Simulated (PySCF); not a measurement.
## NMR shielding calculation of C6H11N

- system: C6H11N
- method: GIAO PBE0/pcSseg-1 NMR shielding, non-relativistic, gas phase (PySCF 2.14.0)

The geometry comes from this level: GFN2-xTB, MD frame at 425 fs, 200 K. It belongs to a series of runs on one base structure; here: MD frame at 425 fs, 200 K. Figures and captions count atoms from 1; the log counts them from 0 in places.

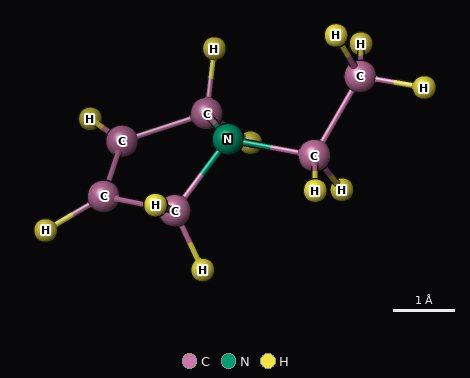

Figure 1. The structure as given in the input (ball-and-stick view, seen at a tilt). Bond lengths as drawn: C–C 1.31 to 1.51 Å, C–H 1.08 to 1.15 Å and C–N 1.45 to 1.49 Å.

## Input file
```
{"job": {"kind": "nmr", "xc": "PBE0", "basis": "pcSseg-1", "pop": false}, "charge": 0, "multiplicity": 1}
C      2.568600    -0.563900     1.010600
C      1.420200    -1.324700     0.405200
N      0.191000    -0.547300     0.558200
C      0.099900     0.621000    -0.301300
C     -1.347200     0.836300    -0.548600
C     -2.001700    -0.252800    -0.241800
C     -1.047800    -1.309300     0.255200
H      3.479300    -1.175500     0.977700
H      2.373100    -0.321400     2.054400
H      2.832000     0.375500     0.476300
H      1.708000    -1.475500    -0.622900
H      1.171800    -2.277300     0.874100
H      0.590100     1.466600     0.163300
H      0.662700     0.404300    -1.251800
H     -1.648200     1.773800    -1.039200
H     -3.087100    -0.381700    -0.413500
H     -1.388100    -1.729200     1.266000
H     -0.936200    -2.124400    -0.465000
```

The first line tells a small driver script what to run in PySCF; the rest is the geometry in Å.

Launch command:
```bash
OMP_NUM_THREADS=1 python <driver script> task.json out
```

## Log
```
coarse grid: 14400 points
cycle   1  E = -289.4902114886  dE =  8.812e-01  |g| = 3.957e-01  |ddm| = 3.681e+00
cycle   2  E = -289.4844601905  dE =  5.751e-03  |g| = 4.362e-01  |ddm| = 8.911e-01
cycle   3  E = -289.5331999796  dE = -4.874e-02  |g| = 5.779e-02  |ddm| = 4.900e-01
cycle   4  E = -289.5336758558  dE = -4.759e-04  |g| = 3.060e-02  |ddm| = 6.474e-02
cycle   5  E = -289.5338707916  dE = -1.949e-04  |g| = 5.308e-03  |ddm| = 2.778e-02
cycle   6  E = -289.5338758351  dE = -5.043e-06  |g| = 2.258e-03  |ddm| = 5.718e-03
final grid: 137336 points
cycle   7  E = -289.5751388988  dE = -3.206e-05  |g| = 8.824e-03  |ddm| = 3.108e-02
cycle   8  E = -289.5751267738  dE =  1.213e-05  |g| = 1.128e-02  |ddm| = 1.834e-02
cycle   9  E = -289.5751589456  dE = -3.217e-05  |g| = 1.499e-03  |ddm| = 1.050e-02
cycle  10  E = -289.5751594896  dE = -5.441e-07  |g| = 2.197e-04  |ddm| = 1.307e-03
cycle  11  E = -289.5751595005  dE = -1.085e-08  |g| = 7.624e-05  |ddm| = 2.542e-04
cycle  12  E = -289.5751595016  dE = -1.125e-09  |g| = 2.925e-05  |ddm| = 8.671e-05
cycle  13  E = -289.5751595018  dE = -1.735e-10  |g| = 4.245e-06  |ddm| = 2.673e-05
```

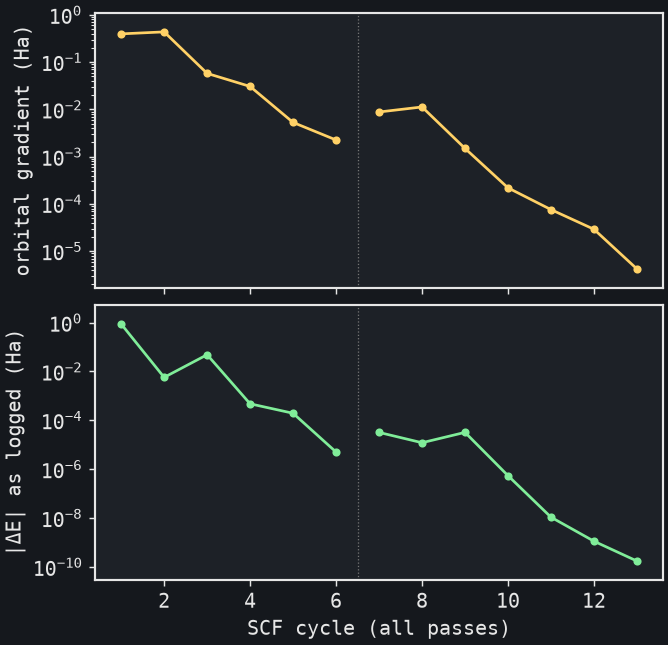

Figure 2. Convergence of the self-consistent field: orbital gradient and size of the energy change against the SCF cycle. The dotted line marks the change from a coarse to the final integration grid. The first 6 cycles use a coarse grid, the final grid takes over at cycle 7, and the field converges after 13 cycles in all.

```
converged SCF energy = -289.5751595018

GIAO shielding tensors (ppm)
atom      isotropic    diamagn.    paramagn.     s11        s22        s33       span
  0 C      168.444     243.783     -75.339    154.912    163.598    186.822     31.910
  1 C      133.632     246.617    -112.985    101.315    127.645    171.935     70.620
  2 N      200.611     325.507    -124.896    142.492    205.147    254.194    111.702
  3 C      120.585     248.766    -128.181     90.482    117.683    153.590     63.108
  4 C       51.239     256.991    -205.752    -52.958     65.716    140.960    193.918
  5 C       53.153     256.375    -203.222    -54.157     73.095    140.523    194.680
  6 C      116.806     246.151    -129.345     81.996    113.533    154.890     72.894
  7 H       30.451      26.422       4.029     26.206     27.507     37.641     11.435
  8 H       30.418      28.680       1.737     26.479     28.053     36.721     10.242
  9 H       29.992      29.371       0.621     25.537     29.389     35.050      9.513
 10 H       30.022      32.133      -2.111     25.518     30.781     33.767      8.249
 11 H       28.815      30.408      -1.593     23.336     28.511     34.598     11.262
 12 H       28.003      32.745      -4.742     23.276     27.448     33.285     10.010
 13 H       28.566      32.003      -3.436     24.696     27.947     33.056      8.360
 14 H       25.347      30.733      -5.385     24.093     25.330     26.619      2.527
 15 H       25.408      29.651      -4.243     23.889     24.157     28.178      4.289
 16 H       26.310      28.631      -2.321     21.573     24.671     32.686     11.113
 17 H       28.341      30.444      -2.103     24.299     27.836     32.888      8.589
```

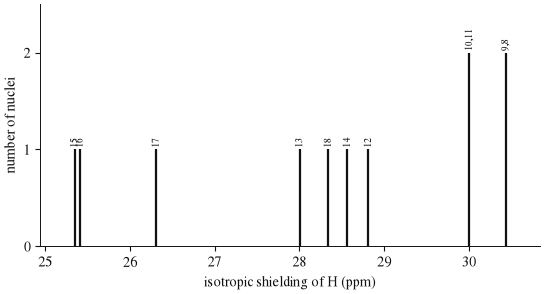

Figure 3. Isotropic shieldings of the hydrogen nuclei in this fixed geometry, labelled by atom number; shielding grows to the right, so chemical shift grows to the left. The least shielded is H15 (25.3 ppm), the most shielded H8 (30.5 ppm).

## Results in brief

| quantity | value |
| --- | --- |
| outcome | converged |
| total energy | −289.575160 hartree |
| HOMO | −5.98 eV |
| LUMO | 0.52 eV |
| dipole moment | 0.95 D |
| isotropic shielding, C | 51.2 to 168.4 ppm |
| isotropic shielding, N | 200.6 ppm |
| isotropic shielding, H | 25.3 to 30.5 ppm |
| hardware | 1 CPU thread, shared host |
| wall time | 32 s |
| peak memory | 0.81 GiB |

Hardware used: one thread of Arm Neoverse N1. The machine was shared with other jobs.
